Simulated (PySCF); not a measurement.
## Frequency calculation, with input and output: ZrF₂

- system: ZrF₂
- method: UKS-based PBE0, Zr def2-TZVP with ECP28, F def2-TZVP; non-relativistic Hamiltonian with a scalar-relativistic core potential; density fitting (PySCF 2.14.0)

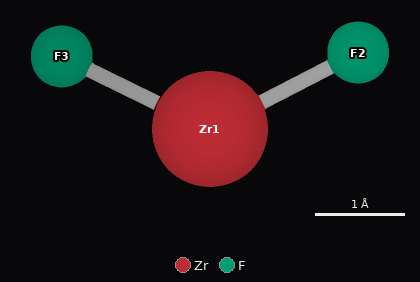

Fig. 1: The structure as given in the input (ball-and-stick view, seen on its broad side; atoms are numbered from 1 in the order of the input). Sticks mark near contacts.

## Summary

```json
{"quantity": "outcome", "value": "converged"}
{"quantity": "total energy", "value": "−246.710106 hartree"}
{"quantity": "⟨S²⟩", "value": "0.906"}
{"quantity": "HOMO", "value": "−5.47 eV"}
{"quantity": "LUMO", "value": "−2.36 eV"}
{"quantity": "zero-point energy", "value": "0.003275 hartree"}
{"quantity": "dipole moment", "value": "1.64 D"}
{"quantity": "wavenumbers, lowest and highest", "value": "116 and 672 cm⁻¹"}
{"quantity": "hardware", "value": "2 threads of Arm Neoverse V1, 24 GiB of memory available, shared host"}
{"quantity": "wall time", "value": "47 s (CPU time 87 s)"}
{"quantity": "peak memory", "value": "1.1 GiB"}
```

## Notes

Checks after the run noted: the SCF density has lower symmetry than the nuclear frame; spin contamination. ⟨S²⟩ is 0.91 against 0.00 for a pure state: the solution is spin-contaminated.

## The input
```python
from pyscf import gto, scf, dft
mol = gto.M(atom='''
Zr     0.000000    -0.000000    -0.266120
F      1.691212     0.000000     0.587025
F     -1.691212     0.000000     0.587024''',
    basis={'Zr': 'def2-TZVP', 'F': 'def2-TZVP'},
    ecp={'Zr': 'def2-TZVP'},
    charge=0, spin=0)
mf = dft.UKS(mol, xc='PBE0')
mf.grids.atom_grid = (75, 302)
aux = {'Zr': 'def2-universal-JKFIT', 'F': 'def2-universal-JKFIT'}
mf = mf.density_fit(auxbasis=aux)
mf.conv_tol = 1e-09
mf.diis_space = 10
mf.max_cycle = 60
mf.verbose = 4
mf.kernel()
```

The script is an equivalent of the set-up of the self-consistent field. The run itself was carried out by a driver, which started from the orbitals of the step before it where there was one and computed the further properties.

Run as:
```bash
OMP_NUM_THREADS=2 python axn.py task.json out
```

## What the program printed
```
init E= -246.710105716096
  alpha nocc = 15  HOMO = -0.201141336118827  LUMO = -0.0866697855236376
  beta  nocc = 15  HOMO = -0.201141142383882  LUMO = -0.0866697855236376
  HOMO = -0.201141142384  LUMO = -0.0866697855236  gap/eV = 3.11492
cycle= 1 E= -246.710105716099  delta_E= -2.84e-12  |g|= 2.26e-06  |ddm|= 4.83e-06
  alpha nocc = 15  HOMO = -0.201141399235311  LUMO = -0.0866700126216701
  beta  nocc = 15  HOMO = -0.201141210673352  LUMO = -0.0866700126216701
  HOMO = -0.201141210673  LUMO = -0.0866700126217  gap/eV = 3.11492
Extra cycle  E= -246.710105716096  delta_E= 2.56e-12  |g|= 4.21e-06  |ddm|= 3.91e-06
converged SCF energy = -246.710105716096  <S^2> = 0.90640891  2S+1 = 2.1507291
```

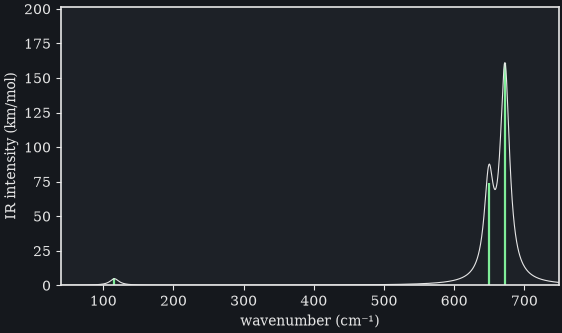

Fig. 2: Harmonic infrared spectrum, unscaled: sticks (degenerate modes added up, dark ones marked on the axis) with a Lorentzian envelope of 16 cm⁻¹ full width, scaled to the tallest stick. 3 modes from 116 to 672 cm⁻¹, none imaginary. The strongest line is at 672 cm⁻¹ (161 km/mol). All modes, in cm⁻¹ (km/mol): 116 (5.0), 649 (74), 672 (161).

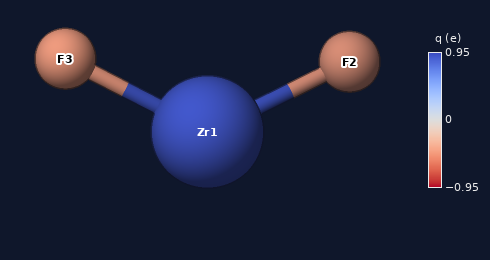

Fig. 3: Mulliken charges, as the colour of each atom (ball-and-stick view, seen on its broad side; atoms are numbered from 1 in the order of the input). By element: Zr +0.90 and F −0.45 e.
